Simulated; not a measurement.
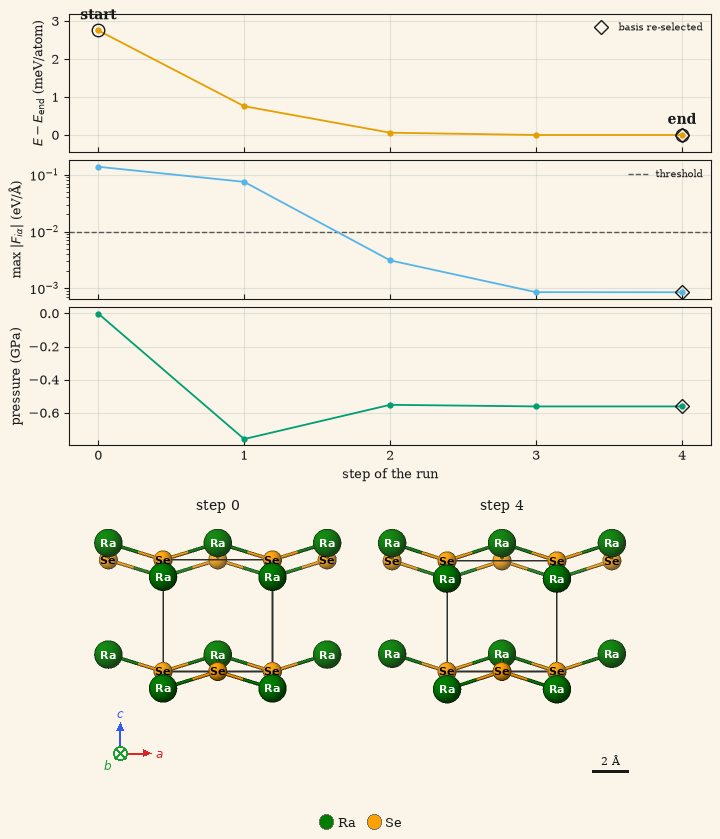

First and last geometry of a relaxation of solid RaSe (built on the PbO type) (coarse preliminary run), with the history of the run. The picture is a ball-and-stick view of the cell of the calculation, seen along the b axis.

Case: volume 58.632 Å^3/atom.

Theory: DFT PBEsol, scalar-relativistic, plane waves, PAW.

The input:
```yaml
crystal:
  lattice:
    - [6.1253627586, 0.0, 0.0]
    - [0.0, 6.1253627586, 0.0]
    - [0.0, 0.0, 6.2507676311]
  atoms:
    - { symbol: Ra, position: [0.5, 0.0, 0.1516481131] }
    - { symbol: Ra, position: [0.0, 0.5, 0.8483518869] }
    - { symbol: Se, position: [0.0, 0.0, 0.0] }
    - { symbol: Se, position: [0.5, 0.5, 0.0] }
basis:
  ecutwfc: 600
  ecutrho_ratio: 5
kpoints:
  mp_grid: { grid: [4, 4, 4] }
hamiltonian:
  xc: pbesol
scf:
  occupations: { method: gaussian, width: 0.05 }
output:
  forces: true
  stress: true
  eigenvalues: true
relax:
  f_tol: 0.01
  max_steps: 40
  cell: { stress_tol: 0.1, fix: [volume] }
```

### Did the run converge, and what did it change?

It converged. The largest moves relative to the cell, 0.054 Å, are those of Ra1 and Ra2. Ra2 goes along −c. Se stays in place. The drawn cell changes at constant volume: a = b 6.125 → 6.152 Å (+0.4 %), c 6.251 → 6.197 Å (−0.9 %). Near-neighbour distances that change, for instance: Ra1–Se3 3.206 → 3.233 Å. The space group stays P4/nmm (No. 129). Over 3 accepted moves (4 points after the start) the energy falls by 2.8 meV per atom. Largest force component: 0.14 eV/Å at the start, 0.00085 eV/Å at the end. The pressure goes from 0.00 to −0.56 GPa. At 1 point the geometry stayed and the basis and grid were re-selected for the new cell (energy shift of less than 0.05 meV per atom at most each time). The run took of the order of 4 core-minutes on a shared host.
